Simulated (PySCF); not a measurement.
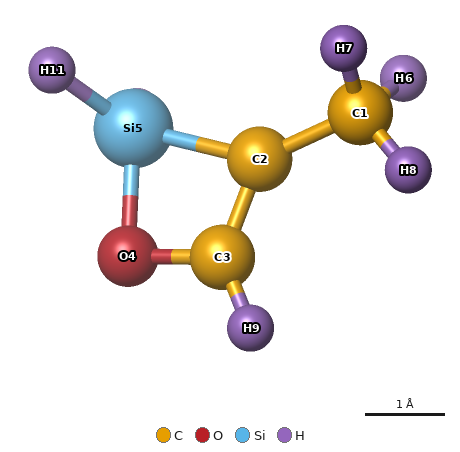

Starting structure of C₃H₆OSi. A ball-and-stick model, seen at a tilt.

The start comes from GFN2-xTB. Its atoms were then displaced at random by about 0.01 Å.

Theory: PBE0-D3(BJ)/def2-SVP geometry optimisation, gas phase (PySCF 2.14.0, density-fitted response routines).

```xyz
11

C     1.6755    0.1094   -0.1858
C     0.1867   -0.0882   -0.0554
C    -0.5800   -1.1664   -0.2760
O    -1.8439   -0.8089    0.0134
Si   -1.4353    0.7665    0.4106
H     1.8541    0.9298   -0.9151
H     2.0962    0.4373    0.7634
H     2.1611   -0.7733   -0.5268
H    -0.3746   -2.1693   -0.5699
H    -2.0095    1.7142   -0.5120
H    -1.6922    1.0232    1.8380
```

What does the optimiser find from here?

After 5 geometry steps the energy has fallen by 7.29 kcal/mol. O4 moves most after the best rigid fit: 0.10 Å. Largest moves by element: O 0.10 Å, H 0.06 Å, Si 0.04 Å, C 0.03 Å. Near-neighbour distances that change, for instance: O4–Si5 1.675 → 1.738 Å, Si5–H10 1.442 → 1.490 Å, C2–Si5 1.892 → 1.851 Å, C1–H8 1.064 → 1.102 Å. Among the angles between lasting bonds that change: C3–O4–Si5 94.1° → 86.9°, H10–Si5–H11 115.9° → 109.5°, C2–C3–O4 106.7° → 111.9°. Cost: 23 s on 1 thread of Arm Neoverse V1 (shared host).

The structure at the end:

```xyz
11

C     1.6595    0.1310   -0.1914
C     0.1949   -0.0628   -0.0469
C    -0.5847   -1.1494   -0.2514
O    -1.9107   -0.8863    0.0120
Si   -1.4140    0.7315    0.4064
H     1.8968    0.9384   -0.9033
H     2.1315    0.4040    0.7669
H     2.1505   -0.7861   -0.5539
H    -0.3372   -2.1677   -0.5811
H    -2.0340    1.7418   -0.4967
H    -1.7146    1.0798    1.8236
```

After the run, drawn alike:

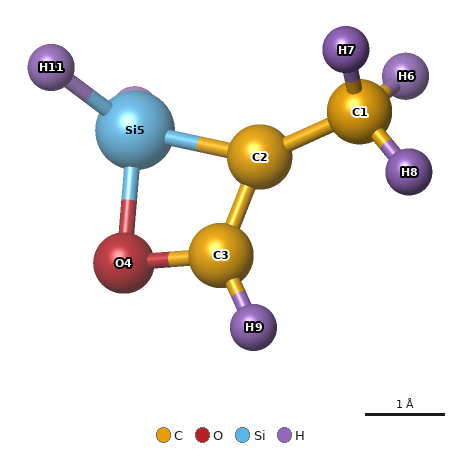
